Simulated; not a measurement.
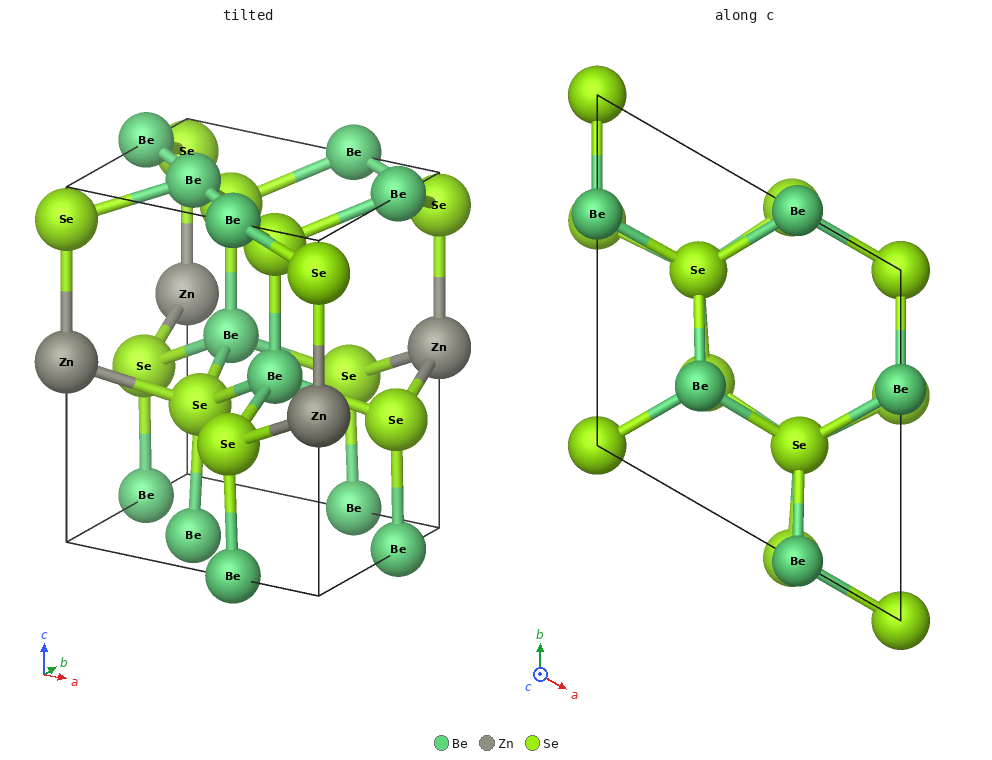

A ball-and-stick rendering, viewed slightly off an axis and along the c axis. The conventional unit cell is drawn as a box.

Be5ZnSe6, space group P31m (No. 157), a = 6.435 Å, b = 6.435 Å, c = 6.118 Å, α = 90.00°, β = 90.00°, γ = 120.00°. Starting structure: a structure type filled with these elements by a generator (whether the compound takes this form wasn't checked). Earlier steps of the study, as a rule a relaxation of our own, may have changed the cell and positions, so they can lie some per cent off the listed ones. The program was used for an electronic-structure calculation on it.

This one geometry was computed with an electronic-structure code (DFT, plane waves, PAW) at three levels of theory: PBEsol, PBE and r2SCAN.

**Which level gives the highest pressure at this volume, and what does that say about its equilibrium volume?**

Highest: PBE (0.0 GPa), which points to the largest equilibrium volume. Lowest, with the smallest volume: PBEsol (-2.4 GPa). Levels within 0.5 GPa of each other can't be told apart.

**How does the band gap change with the level of theory?**

PBEsol: a gap of 2.86 eV, indirect; PBE: a gap of 2.96 eV, indirect; r2SCAN: a gap of 3.46 eV, indirect.

**Collect the results in a table.**

| level | cutoff (eV) | k-mesh of the run's cell | gap (eV) | pressure (GPa) |
| --- | --- | --- | --- | --- |
| PBEsol | 420 | 6×6×4 | 2.86 | -2.4 |
| PBE | 420 | 6×6×4 | 2.96 | 0.0 |
| r2SCAN | 500 | 6×6×4 | 3.46 | -1.0 |

Gaps are taken on the k-mesh, the band path or extra points of each run.

Wall time of the runs with 12 atoms in the input: PBE single point, 74 s; PBEsol single point, 77 s; r2SCAN single point, 1.9 min. They ran on 4 threads of Arm Neoverse V2. Launch command: `dft run input.yaml --threads 4 --pin off --max-ram 8192MiB --backend cpu --events-out ev --progress --plain --runs-dir out`. Each time covers all that its run computed. The hosts were shared with other jobs. The program was a development build.
